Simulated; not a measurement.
**C2H4Cl2 (SMILES CC(Cl)Cl): density, localisation and related maps**

```csv
atom,x (Å),y (Å),z (Å)
C,-0.5545,-0.0180,-0.2747
C,-1.3261,-1.0787,-1.0152
Cl,-2.9090,-1.3627,-0.2438
Cl,-1.5347,-0.6280,-2.7283
H,-0.4116,-0.3241,0.7717
H,-1.1035,0.9336,-0.2966
H,0.4281,0.1254,-0.7469
H,-0.8112,-2.0470,-1.0167
```

Geometry: PBE0-D3(BJ)/def2-SVP.

The calculation used isolated molecule in a Gaussian basis; Kohn-Sham density functional theory, functional PBE0.

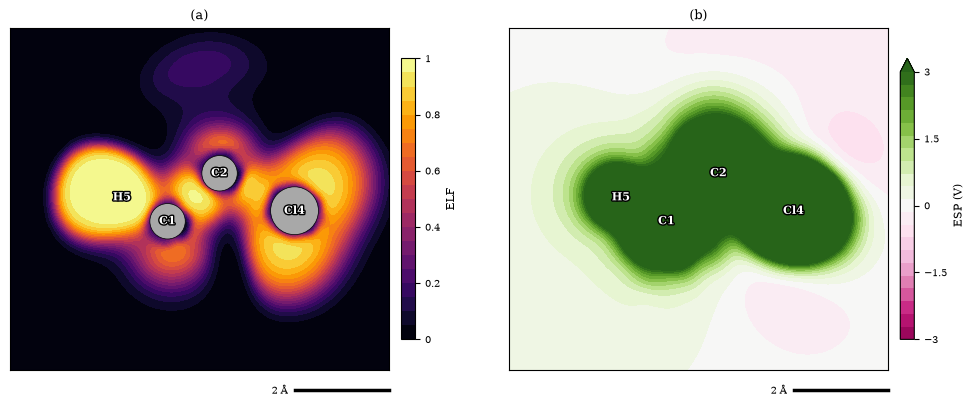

Figure 1. (a) ELF; (b) molecular electrostatic potential on the plane of atoms C1, C2 and Cl4. Grey discs cover the atomic cores in the ELF map.

> What does the map show?

The section cuts through C, Cl and H sites.
C–C (1.51 Å): the ELF peaks at about 0.95 between the atoms: a covalent bond.
C–Cl (1.78 Å): the ELF peaks at about 0.90 between the atoms (localised, covalent bonding).
C–H (1.10 Å): the ELF climbs to about 1 towards the hydrogen, as it does in any bond to H: a covalent bond by its length.
The ELF also peaks beside Cl4, away from the bonds: lone-pair regions.
In this plane, outside the dense part of the molecule, the potential is most negative (−0.6 V) near Cl4.

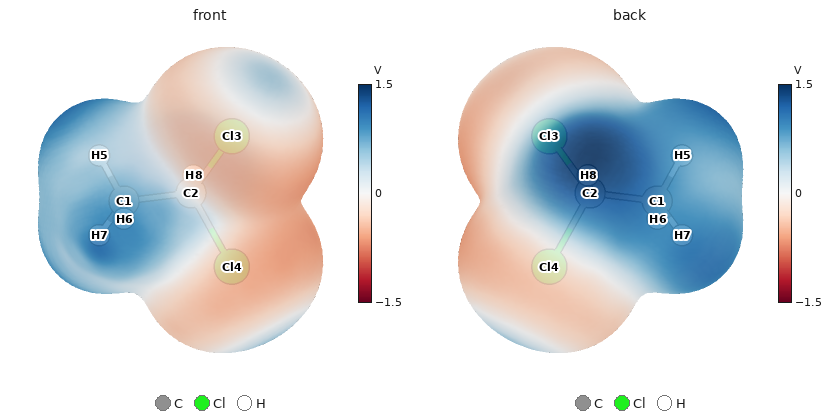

Figure 2. The molecular electrostatic potential painted on the density surface at 0.002 e/bohr³, seen from the front and from behind; the colour scale runs from red (negative) to blue (positive).

> Where is the surface potential most negative and most positive?

The most negative region (about −0.6 V, or −14 kcal/mol for a unit charge) lies over Cl3 and Cl4, the most positive (about +1.4 V, or +32 kcal/mol for a unit charge) over H8. Cl3 shows a σ-hole: about +0.5 V, or +12 kcal/mol for a unit charge at the tip opposite its bond, against about −0.4 V, or −9 kcal/mol for a unit charge on its flanks. Cl4 shows a σ-hole: about +0.5 V, or +12 kcal/mol for a unit charge at the tip opposite its bond, against about −0.4 V, or −9 kcal/mol for a unit charge on its flanks.

> How polar is the molecule by this calculation?

Its dipole moment is 2.08 D.

The run behind this (8 atoms in its input) needed 6.3 s of wall time on 2 threads of AMD EPYC 7R43 (Zen 3). Launch command: `dft run input.yaml --threads 2 --pin off --max-ram 5220MiB --events-out events.jsonl --progress --plain --runs-dir runs`. The host was shared with other jobs. The program was a development build.
